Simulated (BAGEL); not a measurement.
# A workflow on C3H4F2 (SMILES C/C(F)=C\F)

Aim: a single-point energy (HF/cc-pVDZ), then the energy (NEVPT2(2,2)/cc-pVDZ) of C3H4F2. 

The calculation is run with BAGEL 1.2.2.

1 further run of the same task is left out (set aside as unsound or not needed).

## (1) The system as given

C3H4F2: 9 atoms, total charge 0, spin state singlet. As SMILES, `C/C(F)=C\F`. One bond was lengthened or shortened from a relaxed shape.

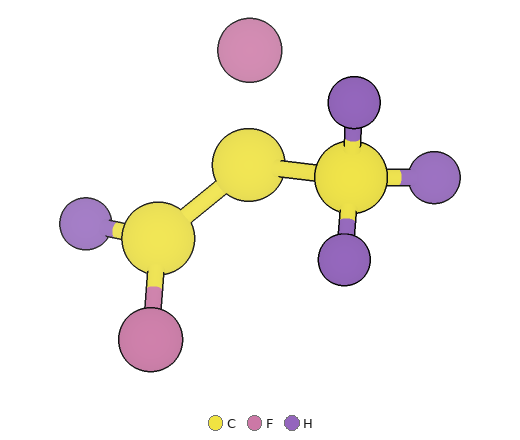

The structure, seen from a chosen angle (carbon yellow, fluorine pink, hydrogen purple).

## (2) A single-point energy at HF/cc-pVDZ (density fitting with svp-jkfit) (run 1)

The input, calc.json:

```json
{ "bagel": [

{
  "title": "molecule",
  "basis": "cc-pvdz.json",
  "df_basis": "svp-jkfit",
  "angstrom": "false",
  "geometry": [
    { "atom": "C", "xyz": [ -0.53788220, -1.74330825, -1.32383819 ] },
    { "atom": "C", "xyz": [  0.49617594,  0.33425665,  0.22195778 ] },
    { "atom": "F", "xyz": [  3.40887696,  0.57939003,  0.12698960 ] },
    { "atom": "C", "xyz": [ -0.74046084,  1.97453892,  1.64643333 ] },
    { "atom": "F", "xyz": [ -3.26343419,  1.89214686,  1.83181547 ] },
    { "atom": "H", "xyz": [ -2.58880196, -1.79716545, -1.16547914 ] },
    { "atom": "H", "xyz": [  0.23293709, -3.55574458, -0.69966165 ] },
    { "atom": "H", "xyz": [ -0.02274285, -1.48725036, -3.30842856 ] },
    { "atom": "H", "xyz": [  0.14336407,  3.46005263,  2.73718325 ] }
  ]
},
{
  "title": "hf"
},
{
  "title": "print",
  "file": "orbitals.molden",
  "orbitals": "true"
}

]}
```

The basis set cc-pVDZ is read from a file made from the Basis Set Exchange's data (not shown).

The run is started by

```console
$ BAGEL_NUM_THREADS=1 BAGEL calc.json > calc.out
```

Output:

```text
* using 1 threads per process

  ===============================================================
  ===============================================================

  *** Geometry ***

  { "atom" : "C", "xyz" : [     -0.537882,     -1.743308,     -1.323838 ] },
  { "atom" : "C", "xyz" : [      0.496176,      0.334257,      0.221958 ] },
  { "atom" : "F", "xyz" : [      3.408877,      0.579390,      0.126990 ] },
  { "atom" : "C", "xyz" : [     -0.740461,      1.974539,      1.646433 ] },
  { "atom" : "F", "xyz" : [     -3.263434,      1.892147,      1.831815 ] },
  { "atom" : "H", "xyz" : [     -2.588802,     -1.797165,     -1.165479 ] },
  { "atom" : "H", "xyz" : [      0.232937,     -3.555745,     -0.699662 ] },
  { "atom" : "H", "xyz" : [     -0.022743,     -1.487250,     -3.308429 ] },
  { "atom" : "H", "xyz" : [      0.143364,      3.460053,      2.737183 ] },

  Number of auxiliary basis functions:      451

  Since a DF basis is specified, we compute 2- and 3-index integrals:
    o Being stored without compression. Storage requirement is 0.029 GB

  Number of basis functions:       90
  Number of electrons      :       40

    * METHOD: MOLECULE                             0.43

  *** RHF ***

  === Nuclear Repulsion ===
   167.5649942403

      * DIIS with orbital gradients will be used.

  === RHF iteration (cc-pvdz.json) ===
      0       -314.56343380          0.01399334           0.10
      1       -314.70110800          0.00891970           0.09
      2       -314.76123743          0.00170321           0.09
      3       -314.76390899          0.00055848           0.10
      4       -314.76412357          0.00011879           0.10
      5       -314.76414283          0.00005443           0.09
      6       -314.76414609          0.00002156           0.11
      7       -314.76414693          0.00000556           0.10
      8       -314.76414696          0.00000307           0.10
      9       -314.76414697          0.00000094           0.10
     10       -314.76414697          0.00000030           0.10
     11       -314.76414697          0.00000013           0.10
     12       -314.76414697          0.00000005           0.10
     13       -314.76414697          0.00000002           0.10
     14       -314.76414697          0.00000001           0.10
    * SCF iteration converged.

    * Permanent dipole moment:
           (    0.466877,     0.187198,     0.102180) a.u.

    * METHOD: HF                                   1.73

    * METHOD: PRINT                                0.04

  ===============================================================
```

Run time: 2.4 s. Hardware: 1 thread of Intel Xeon Platinum 8259CL at 2.50GHz (Skylake/Cascade Lake), shared host; peak memory 0.15 GiB.

## (3) The energy at NEVPT2(2,2)/cc-pVDZ (density fitting with svp-jkfit) (run 2)

The input, job.json:

```json
{ "bagel" : [

{
  "title" : "molecule",
  "basis" : "cc-pvdz.json",
  "df_basis" : "svp-jkfit",
  "angstrom" : false,
  "geometry" : [
    { "atom" : "C", "xyz" : [    -0.53788220,    -1.74330825,    -1.32383819 ] },
    { "atom" : "C", "xyz" : [     0.49617594,     0.33425665,     0.22195778 ] },
    { "atom" : "F", "xyz" : [     3.40887696,     0.57939003,     0.12698960 ] },
    { "atom" : "C", "xyz" : [    -0.74046084,     1.97453892,     1.64643333 ] },
    { "atom" : "F", "xyz" : [    -3.26343419,     1.89214686,     1.83181547 ] },
    { "atom" : "H", "xyz" : [    -2.58880196,    -1.79716545,    -1.16547914 ] },
    { "atom" : "H", "xyz" : [     0.23293709,    -3.55574458,    -0.69966165 ] },
    { "atom" : "H", "xyz" : [    -0.02274285,    -1.48725036,    -3.30842856 ] },
    { "atom" : "H", "xyz" : [     0.14336407,     3.46005263,     2.73718325 ] }
  ]
},

{
  "title" : "hf"
},

{
  "title" : "casscf",
  "nstate" : 1,
  "nact" : 2,
  "nclosed" : 19,
  "active" : [7, 23],
  "maxiter" : 200,
  "natocc" : true
},

{
  "title" : "nevpt2",
  "nstate" : 1,
  "nact" : 2,
  "nclosed" : 19,
  "active" : [7, 23],
  "maxiter" : 200,
  "natocc" : true,
  "ncore" : 5
},

{
  "title" : "print",
  "file" : "orbitals.molden",
  "orbitals" : true
}

]}
```

The basis set cc-pVDZ is read from a file made from the Basis Set Exchange's data (not shown).

The run is started by

```console
$ BAGEL_NUM_THREADS=1 BAGEL job.json > job.out
```

Output:

```text
* using 1 threads per process

  ===============================================================
  ===============================================================

  *** Geometry ***

  { "atom" : "C", "xyz" : [     -0.537882,     -1.743308,     -1.323838 ] },
  { "atom" : "C", "xyz" : [      0.496176,      0.334257,      0.221958 ] },
  { "atom" : "F", "xyz" : [      3.408877,      0.579390,      0.126990 ] },
  { "atom" : "C", "xyz" : [     -0.740461,      1.974539,      1.646433 ] },
  { "atom" : "F", "xyz" : [     -3.263434,      1.892147,      1.831815 ] },
  { "atom" : "H", "xyz" : [     -2.588802,     -1.797165,     -1.165479 ] },
  { "atom" : "H", "xyz" : [      0.232937,     -3.555745,     -0.699662 ] },
  { "atom" : "H", "xyz" : [     -0.022743,     -1.487250,     -3.308429 ] },
  { "atom" : "H", "xyz" : [      0.143364,      3.460053,      2.737183 ] },

  Number of auxiliary basis functions:      451

  Since a DF basis is specified, we compute 2- and 3-index integrals:
    o Being stored without compression. Storage requirement is 0.029 GB

  Number of basis functions:       90
  Number of electrons      :       40

    * METHOD: MOLECULE                             0.42

  *** RHF ***

  === Nuclear Repulsion ===
   167.5649942403

      * DIIS with orbital gradients will be used.

  === RHF iteration (cc-pvdz.json) ===
      0       -314.56343380          0.01399334           0.11
      1       -314.70110800          0.00891970           0.10
      2       -314.76123743          0.00170321           0.10
      3       -314.76390899          0.00055848           0.10
      4       -314.76412357          0.00011879           0.10
      5       -314.76414283          0.00005443           0.10
      6       -314.76414609          0.00002156           0.10
      7       -314.76414693          0.00000556           0.10
      8       -314.76414696          0.00000307           0.10
      9       -314.76414697          0.00000094           0.10
     10       -314.76414697          0.00000030           0.10
     11       -314.76414697          0.00000013           0.10
     12       -314.76414697          0.00000005           0.10
     13       -314.76414697          0.00000002           0.10
     14       -314.76414697          0.00000001           0.10
    * SCF iteration converged.

    * Permanent dipole moment:
           (    0.466877,     0.187198,     0.102180) a.u.

    * METHOD: HF                                   1.79

  ---------------------------
      CASSCF calculation
  ---------------------------

    ==== Active orbitals : =====
         Orbital 7
         Orbital 23
    ============================

    * nstate   :      1
    * nclosed  :     19
    * nact     :      2
    * nvirt    :     69
  === CASSCF iteration (cc-pvdz.json) ===

    * Using the second-order algorithm

      0  0      -314.76433612     5.20e-05      0.03

      1  0      -314.76768148     5.73e-04      0.51

      2  0      -314.78512944     1.17e-03      0.56

      3  0      -314.79417913     1.10e-03      0.78

      4  0      -314.79615736     8.40e-04      0.88

      5  0      -314.79638513     4.43e-04      0.94

      6  0      -314.79641781     1.98e-04      0.93

      7  0      -314.79642353     8.47e-05      0.74

      8  0      -314.79642455     3.58e-05      0.71

      9  0      -314.79642473     1.51e-05      0.71

     10  0      -314.79642476     6.35e-06      0.71

     11  0      -314.79642477     2.67e-06      0.72

     12  0      -314.79642477     1.12e-06      0.70

     13  0      -314.79642477     4.73e-07      0.67

     14  0      -314.79642477     1.99e-07      0.64

     15  0      -314.79642477     8.38e-08      0.57

     16  0      -314.79642477     3.52e-08      0.56

     17  0      -314.79642477     1.48e-08      0.66

     18  0      -314.79642477     6.23e-09      0.61

    * Second-order optimization converged. *

     guess   0:   closed 1.                   open ..

  === FCI iteration ===

      0  0      -314.76276948     1.13e-01      0.00
      1  0      -314.79592901     1.08e-02      0.00
      2  0 *    -314.79642477     9.08e-16      0.00

     * ci vector, state   0, <S^2> = 0.0000
       2.     0.9890881881
       .2    -0.1473246626

    * METHOD: CASSCF                              12.96

    * freezing 5 orbitals

  === DF-NEVPT2 calculation ===

    * 3-index integral transformation done
    * assembly done

      NEVPT2 correlation energy:   -0.7430777746      0.76

          (+0)     -0.6190336939
          (+0)'    -0.0532303454
          (+1)     -0.0168669031
          (+1)'    -0.0000000000
          (+2)     -0.0010892128
          (-1)     -0.0481965150
          (-1)'     0.0000000000
          (-2)     -0.0046611044

      NEVPT2 total energy:       -315.5395025448

    * METHOD: NEVPT2                               1.08

    * METHOD: PRINT                                0.05

  ===============================================================
```

Wall time 17 s (1 thread of Intel Xeon Platinum 8259CL at 2.50GHz (Skylake/Cascade Lake), shared host); peak memory 0.15 GiB.

## (4) Results

```
                                quantity          value
         run 1, HF/cc-pVDZ: total energy  -314.76415 Eh
        run 1, HF/cc-pVDZ: dipole moment         1.30 D
          run 1, HF/cc-pVDZ: HOMO energy      -10.53 eV
          run 1, HF/cc-pVDZ: LUMO energy        4.48 eV
        run 1, HF/cc-pVDZ: HOMO–LUMO gap       15.01 eV
run 2, NEVPT2(2,2)/cc-pVDZ: total energy  -315.53950 Eh
```
